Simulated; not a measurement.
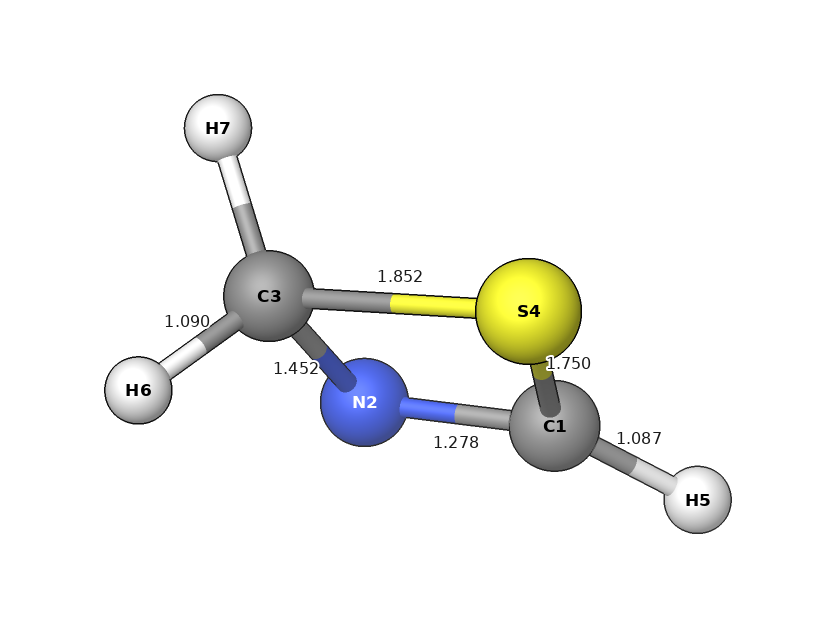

Bond lengths are marked in Å; every bond is drawn as one stick. Computed geometry: PBE0-D4/def2-TZVP optimisation. No frequency run is at hand to confirm it as a minimum.

Q: Assign a bond order to each marked bond.

A: C1–N2 double; C1–S4 single; C1–H5 single; N2–C3 single; C3–S4 single; C3–H6 single.

Q: Give the structure as SMILES.

A: C1=NCS1

Time and hardware: the PBE0-D4/def2-TZVP relaxation behind this (7 atoms in its input) needed 17 s of wall time on 2 threads of Arm Neoverse V1. The host was shared, and the program was a development build.
